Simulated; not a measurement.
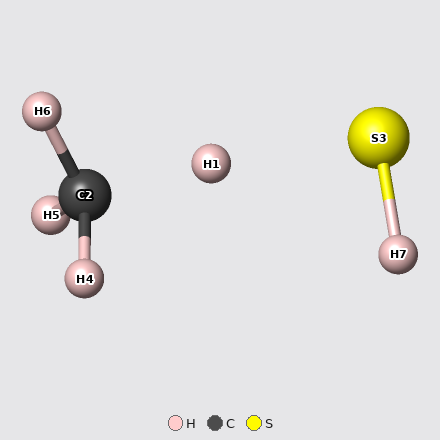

The system is the reacting system CH₅S (fragments CH₄ + HS where the first distance is long, H₂S + CH₃ where the second is long), spin multiplicity 2; the picture shows the reference structure. 
- First axis: distance H1–S3 (bond that forms). Second axis: distance H1–C2 (bond that breaks).
- Relaxed at each point: all other coordinates.
- Grid: 13 × 13 points. At 2 points there is no value.
- Points are written as (first, second).
- Energies are in kJ/mol, from the lowest grid point.
- In part of the range the unrestricted reference is strongly spin-contaminated.
- Computed with UKS B3LYP-D4/def2-SVP.

Its coordinates:

```yaml
atoms:
  - { symbol: H, position_ang: [-0.0882, -0.0986, -0.4726] }
  - { symbol: C, position_ang: [-0.4424, -0.1971, 0.8635] }
  - { symbol: S, position_ang: [0.5180, 0.1220, -2.1484] }
  - { symbol: H, position_ang: [0.1751, 0.5421, 1.3868] }
  - { symbol: H, position_ang: [-0.2138, -1.2329, 1.1394] }
  - { symbol: H, position_ang: [-1.5130, 0.0373, 0.8826] }
  - { symbol: H, position_ang: [1.5642, 0.8272, -1.6512] }
```

Range: distance H1–S3 (bond that forms) from 1.224 to 3.024 Å; distance H1–C2 (bond that breaks) from 0.963 to 2.763 Å.

> What will the energy surface look like?

The lowest grid point is at (2.838 Å, 1.155 Å). Some other grid points that lie below all their computed neighbours, which need not make them true minima: (1.416 Å, 2.047 Å) (74 kJ/mol higher). The highest grid point, (3.024 Å, 2.577 Å), lies 414 kJ/mol above the lowest.

```csv
"second ↓, first →",1.224,1.305,1.416,1.542,1.680,1.827,1.981,2.142,2.308,2.480,2.657,2.838,3.024
2.763,98,74,77,104,150,204,260,314,357,387,407,–,–
2.577,98,74,75,102,147,200,255,306,347,376,396,406,414
2.396,99,75,74,100,144,195,247,296,333,361,378,389,396
2.219,100,75,74,98,139,188,237,280,314,338,353,363,369
2.047,104,78,74,95,133,177,220,257,286,305,317,324,329
1.881,111,82,74,91,124,161,196,225,246,259,267,272,275
1.720,122,89,75,85,109,137,162,182,196,204,208,211,213
1.566,139,99,77,76,88,105,119,131,139,143,146,147,149
1.419,163,114,79,65,64,68,74,78,81,83,84,85,86
1.281,198,137,86,57,42,36,33,32,32,32,32,32,32
1.155,248,174,107,63,36,20,11,5,3,1,0,0,0
1.044,322,235,154,96,58,34,20,11,6,3,2,1,1
0.963,408,311,219,152,107,78,59,48,42,38,36,36,34
```

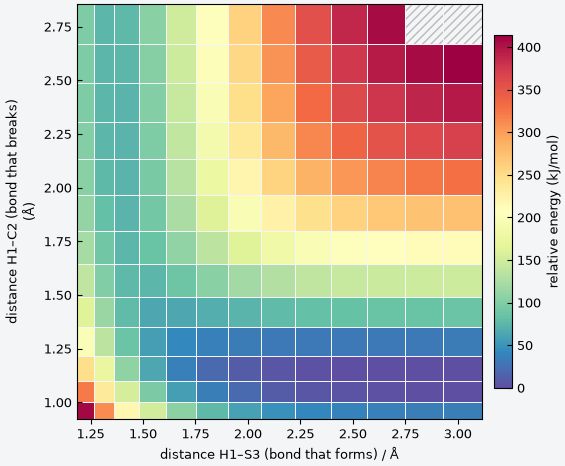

In the figure: one coloured cell a grid point, hatched blanks where no value was computed.

Each point was launched as `dft run input.yaml --threads 1 --pin off --max-ram 2560MiB --backend cpu --events-out ev --progress --plain --runs-dir out`. Time for the 167 points that were run: 51 min on 1 thread of Arm Neoverse V1, on a shared host.
